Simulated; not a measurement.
CH4BGaO

```yaml
atoms:
  - { symbol: C, position_ang: [0.1971, -0.5219, -1.3626] }
  - { symbol: B, position_ang: [0.6566, -0.3434, 0.1358] }
  - { symbol: Ga, position_ang: [2.7246, 1.8793, 1.0710] }
  - { symbol: O, position_ang: [1.5343, 0.6042, 0.5149] }
  - { symbol: H, position_ang: [0.4251, -1.5476, -1.7061] }
  - { symbol: H, position_ang: [0.2045, -1.0888, 0.9919] }
  - { symbol: H, position_ang: [-0.9023, -0.4295, -1.4325] }
  - { symbol: H, position_ang: [0.6583, 0.1961, -2.0591] }
```

Geometry: B3LYP-D3(BJ)/def2-SVP.

The calculation used an electronic-structure code, isolated molecule in a Gaussian basis; Kohn-Sham density functional theory, functional PBE0.

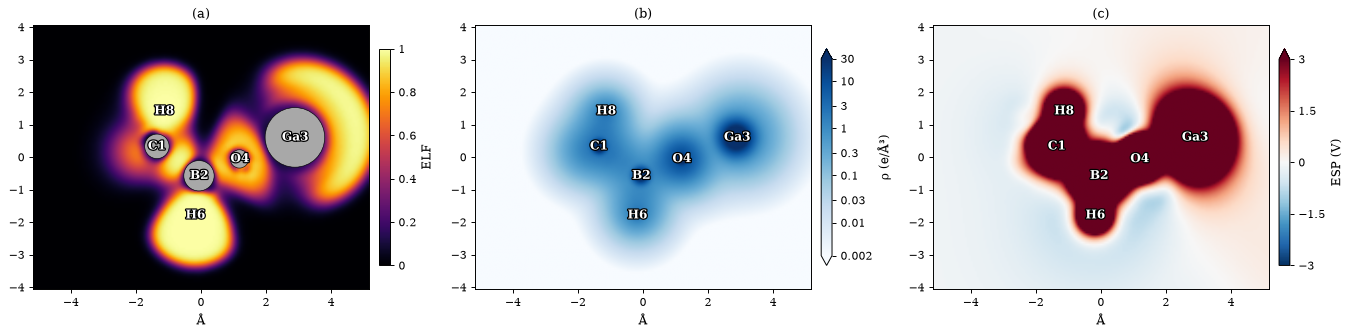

Figure 1. (a) electron localisation function; (b) total electron density; (c) molecular electrostatic potential on the plane of atoms C1, B2 and H6. Grey discs cover the atomic cores in the ELF map.

**What does the map show?**

The section cuts through C, B, Ga, O and H sites. B–O (1.35 Å): ρ is about 2.1 e/Å³ halfway; the ELF peaks at about 0.90 between the atoms: a short, strongly polar bond. C–B (1.58 Å): ρ is about 1.4 e/Å³ halfway; the ELF peaks at about 1 between the atoms, as expected for localised, covalent bonding. Ga–O (1.83 Å): ρ at the midpoint is about 0.77 e/Å³; the ELF peaks at about 0.85 in the valence shell of O, 0.5 Å from its nucleus, and is about 0.20 at the midpoint. C–H (1.10 Å): the density is about 1.9 e/Å³ at the midpoint; the ELF climbs to about 1 towards the hydrogen, as it does in any bond to H: an ordinary covalent bond to hydrogen. B–H (1.22 Å): ρ at the midpoint is about 1.2 e/Å³; the ELF climbs to about 1 towards the hydrogen (an ordinary covalent bond to hydrogen). The ELF also peaks beside O4, away from the bonds: lone-pair regions. In this plane, outside the dense part of the molecule, the potential is most negative (−0.9 V) near O4.

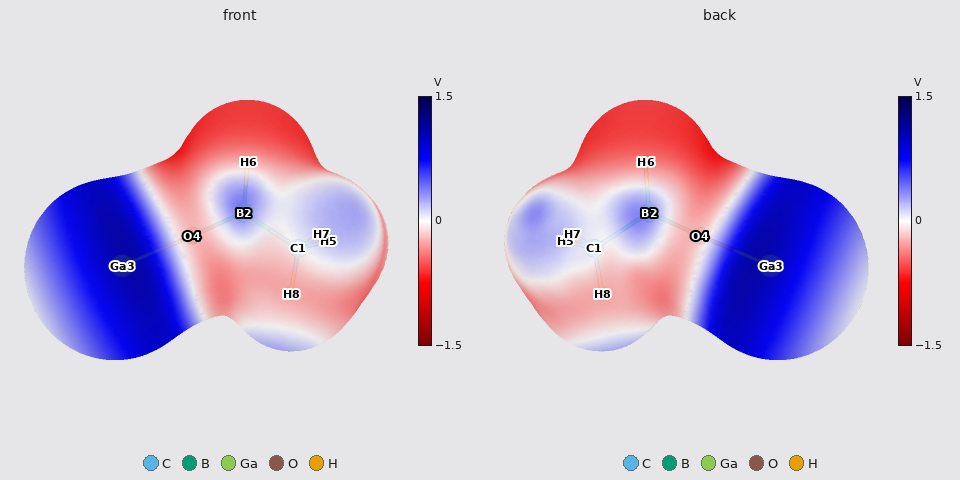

Figure 2. The molecular electrostatic potential painted on the density surface at 0.001 e/bohr³, seen from the front and from behind; the colour scale runs from red (negative) to blue (positive).

**Describe the electrostatic potential map.**

The most negative region (about −0.7 V, or −16 kcal/mol for a unit charge) lies over H6, the most positive (about +1.1 V, or +25 kcal/mol for a unit charge) over Ga3.

**How polar is the molecule by this calculation?**

Its dipole moment is 1.73 D.

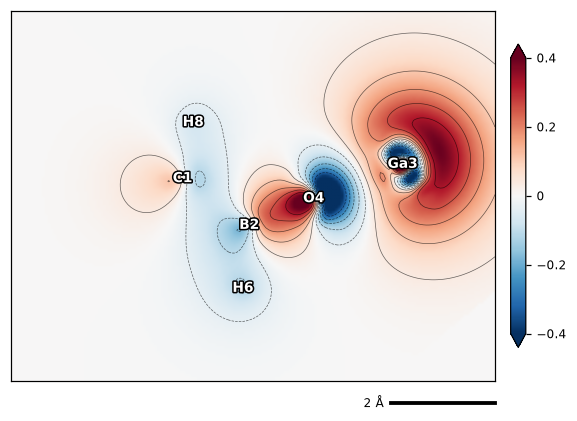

Figure 3. The HOMO−1 on the plane of atoms B2, C1 and H8 (values in Å⁻³ᐟ²; the overall sign is arbitrary).

**What is the character of this orbital?**

Its weight (Hirshfeld) is mainly on Ga3 (about 85 %) and O4 (about 10 %). Its energy is −7.73 eV.

Cost: the run behind this (8 atoms in its input) took 6.3 s on 2 threads of Arm Neoverse V1. Launch command: `dft run input.yaml --threads 2 --pin off --max-ram 4350MiB --events-out events.jsonl --progress --plain --runs-dir runs`. The host was shared with other jobs. The program was a development build.
